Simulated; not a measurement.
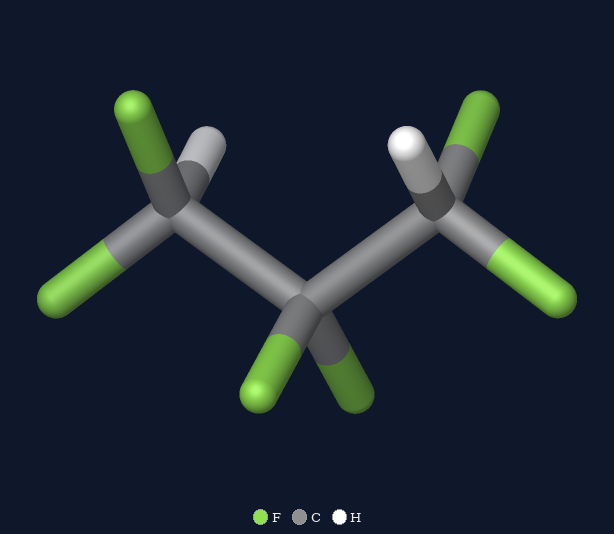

The picture shows the input geometry.

Input file:

```yaml
crystal:
  periodic: [false, false, false]
  atoms:
    - {symbol: F, position_ang: [-1.417002, 1.767648, 0.787223]}
    - {symbol: C, position_ang: [-0.252805, 1.159818, 0.519323]}
    - {symbol: F, position_ang: [0.382710, 0.908968, 1.685332]}
    - {symbol: C, position_ang: [-0.529652, -0.173899, -0.183836]}
    - {symbol: F, position_ang: [-1.060877, 0.093700, -1.389106]}
    - {symbol: F, position_ang: [-1.416822, -0.888278, 0.529663]}
    - {symbol: C, position_ang: [0.736442, -1.021607, -0.352035]}
    - {symbol: F, position_ang: [0.457631, -2.083905, -1.120388]}
    - {symbol: F, position_ang: [1.676759, -0.274361, -0.971561]}
    - {symbol: H, position_ang: [0.368637, 1.813286, -0.098591]}
    - {symbol: H, position_ang: [1.120378, -1.358470, 0.614477]}
basis:
  gaussian: {orbitals: "6-31G*"}
magnetization: {spin_polarized: true, initial_magnetization: 0}
hamiltonian: {xc: {name: revPBE}, dispersion: d3bjatm}
md: {timestep: 2 fs, n_steps: 50, ensemble: nvt_langevin, temperature: 1000, initial_velocities: maxwell_boltzmann, friction: 0.01, seed: 51}
```

It was started with:

```sh
dft run in.yaml --threads 2 --pin off --events-out ev --progress --plain --max-ram 32768MiB --backend cpu
```

Output (its end):

```
mean field -19436.65052567 eV, -714.2837321834 hartree, gradient 3.4e-5 eV, S^2 0.000000; 1 other end points of the search recorded, 0 dependent functions left out
the calculation of the forces begins
reference -19436.65054430 eV, -714.2837328682 hartree; 37, 37 occupied and 102, 102 virtual orbitals, 1341 factors
md step    50: t =   100.00 fs  T =   995.0 K  F+E_penalty+E_count = -19437.15828355 eV  E_kin = 1.414780 eV  (32 SCF iters, 5 dispersion substeps)
Total energy: -19437.15830218 eV, -714.3023926261 hartree
Atom 0 at    -1.290489     1.798886     0.793081 Å, force    -1.107740    -0.032340     0.360096 eV/Å
Atom 1 at    -0.172202     1.038337     0.824624 Å, force     0.214198    -1.029656    -0.998055 eV/Å
Atom 2 at     0.164070     0.697091     2.084054 Å, force     0.101905    -0.216888     0.820141 eV/Å
Atom 3 at    -0.442717    -0.273059    -0.024425 Å, force    -0.281054    -0.183272     0.465268 eV/Å
Atom 4 at    -0.823975     0.186515    -1.265207 Å, force     0.063045    -0.407256     0.035909 eV/Å
Atom 5 at    -1.527704    -0.788306     0.653779 Å, force    -0.160949    -0.722626    -0.508578 eV/Å
Atom 6 at     0.674522    -1.457337    -0.229649 Å, force    -2.190662    -0.818722     2.228271 eV/Å
Atom 7 at     0.213133    -2.341926    -1.247569 Å, force     0.975177     1.506944     1.038421 eV/Å
Atom 8 at     1.813276    -0.806990    -0.478249 Å, force     1.158724     0.109864    -1.109904 eV/Å
Atom 9 at     0.547172     1.672577     0.390411 Å, force     1.875583     0.677944    -0.666797 eV/Å
Atom 10 at     0.851123    -2.107647     0.746361 Å, force    -0.648227     1.116009    -1.664771 eV/Å
Dipole moment:     0.328806    -0.006913     0.107236 e Å
```

The run converged.

Timing: the calculation behind this (11 atoms in its input) took 3.3 min (wall time) on 2 threads of AMD EPYC 7R13. The host was shared, so the time is rough. The program was a development build.
